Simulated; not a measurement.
FH3Si···H4OSi

Input file:

```
crystal:
  periodic: [false, false, false]
  atoms:
    - { symbol: Si, position_ang: [0.455993, 0.099572, -0.076592] }
    - { symbol: F, position_ang: [0.226757, -0.194373, 1.497844] }
    - { symbol: H, position_ang: [1.931477, 0.043117, -0.28368] }
    - { symbol: H, position_ang: [-0.035394, 1.453596, -0.423506] }
    - { symbol: H, position_ang: [-0.180541, -0.969316, -0.888176] }
    - { symbol: O, position_ang: [-2.323729, 0.125262, 0.687269] }
    - { symbol: Si, position_ang: [-3.438047, -0.993249, 0.125886] }
    - { symbol: H, position_ang: [-2.824155, -2.339113, -0.085768] }
    - { symbol: H, position_ang: [-4.588169, -1.147305, 1.06616] }
    - { symbol: H, position_ang: [-3.919224, -0.45509, -1.172319] }
    - { symbol: H, position_ang: [-1.886668, -0.055902, 1.549581] }
basis:
  gaussian: { orbitals: def2-SVP }
hamiltonian:
  xc: b3lyp
  dispersion: d4
relax:
  f_tol: 0.03
  max_steps: 50
output:
  orbitals: {}
```

Launched as:

```sh
dft run input.yaml --threads 2 --pin off --max-ram 3072MiB --backend cpu --events-out ev --progress --plain --runs-dir out
```

The fields are those of the run's last geometry, not of the input's.

All numbers below come from an electronic-structure code, RKS B3LYP-D4/def2-SVP.

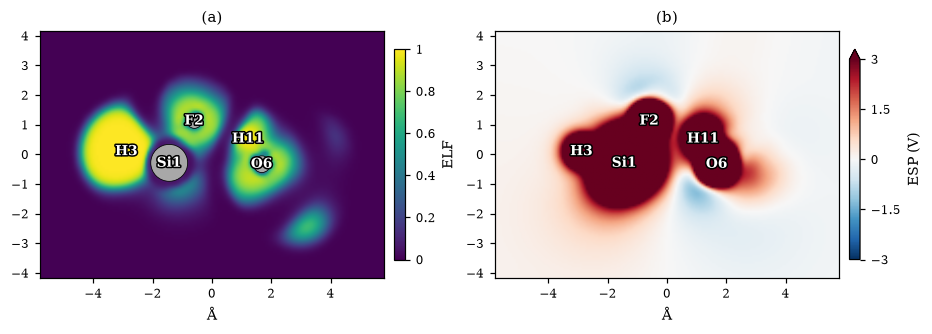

Figure 1. (a) ELF; (b) molecular electrostatic potential on the plane of atoms F2, Si1 and H3. Grey discs cover the atomic cores in the ELF map.

**What do the fields say about this system?**

Atoms in the plane: Si, F, H and O. F2···H11 (1.92 Å): the ELF dips to about 0.10 between them: by its geometry a hydrogen bond between the two molecules, with no shared pair. Si–F (1.65 Å): the ELF peaks at about 0.85 in the valence shell of F, 0.5 Å from its nucleus, and is about 0.45 at the midpoint. O–H (0.97 Å): the ELF climbs to about 1 towards the hydrogen, as it does in any bond to H (a covalent bond by its length). Si–H (1.49 Å): the ELF climbs to about 1 towards the hydrogen. The ELF also peaks beside O6 and F2, away from the bonds: lone-pair regions. Outside the dense part of the complex the potential is most negative (−1.3 V) near O6.

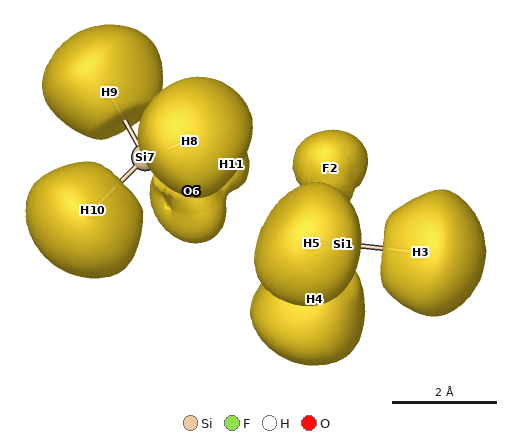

Figure 2. Isosurface of the electron localisation function at 0.8 (yellow), seen at an oblique angle. Only the valence region is drawn (cores and ρ < 0.01 e/Å³ removed).

**What do the ELF domains correspond to?**

The ELF exceeds this value in six regions around hydrogen nuclei, one region wrapped around F (its lone pairs, merged into a ring or cap) and one joined region spread over several atoms (H, O), in which their bonds and any lone pairs are merged.

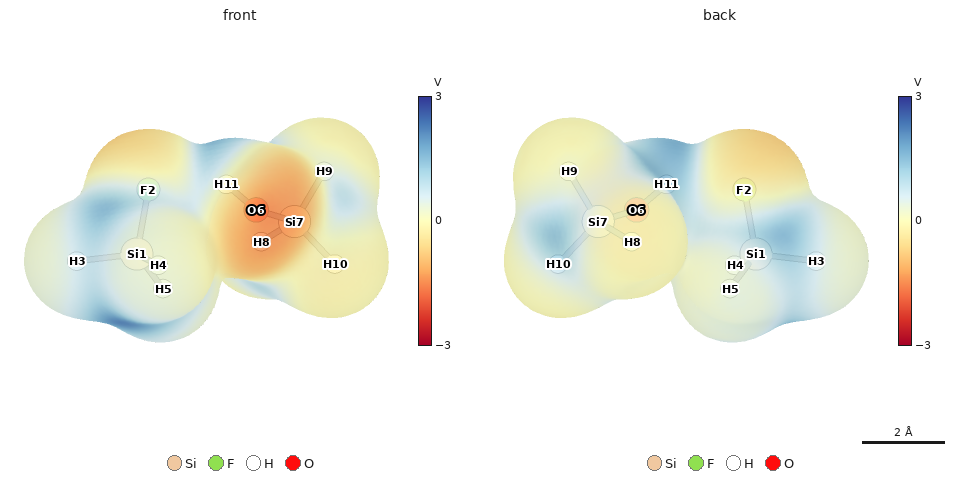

Figure 3. The electrostatic potential painted on the density surface at 0.002 e/bohr³, seen from the front and from behind; the colour scale runs from red (negative) to blue (positive).

**Where is the surface potential most negative and most positive?**

The most negative region (about −1.4 V, or −32 kcal/mol for a unit charge) lies over O6, the most positive (about +2.0 V, or +46 kcal/mol for a unit charge) over Si1. O6 is a likely acceptor of a hydrogen bond.

Run time: the B3LYP-D4/def2-SVP relaxation behind this (11 atoms in its input) took 21 s (wall time) on 2 threads of Arm Neoverse V2, with a peak memory of 0.2 GiB. The host was shared with other jobs. The program was a development build.
